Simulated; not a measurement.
# Relaxation around O on the N site in AlN

O on the N site in AlN, a crystal with space group F4̄3m: charge state +1, in a supercell of 54 atoms. The atoms were relaxed with r²SCAN.

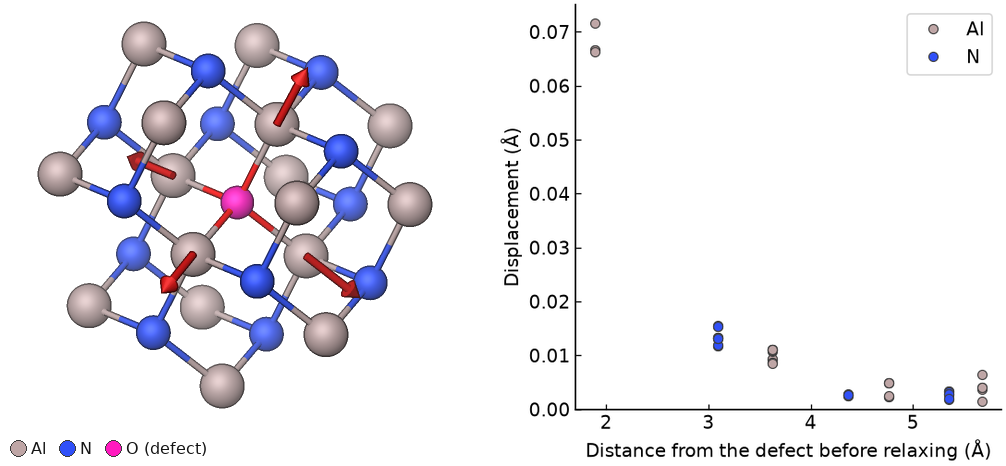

Left: the surroundings of the defect before relaxing, with arrows 21 times as long as the displacements. Right: how far each other atom moves.

The nearest neighbours of the O atom are four Al. Their distance from it grows from 1.89 to 1.96 Å on average. The largest displacement of another atom is 0.07 Å; beyond 4.6 Å, half the shortest distance between a defect and its periodic image, no atom moves by more than 0.01 Å.

Run time: 51 s on 4 threads of Arm Neoverse V1, shared host (relaxation of atoms, r2SCAN, Al27N26O, 54 atoms, charge +1, k-mesh 1×1×1, cutoff 500 eV).
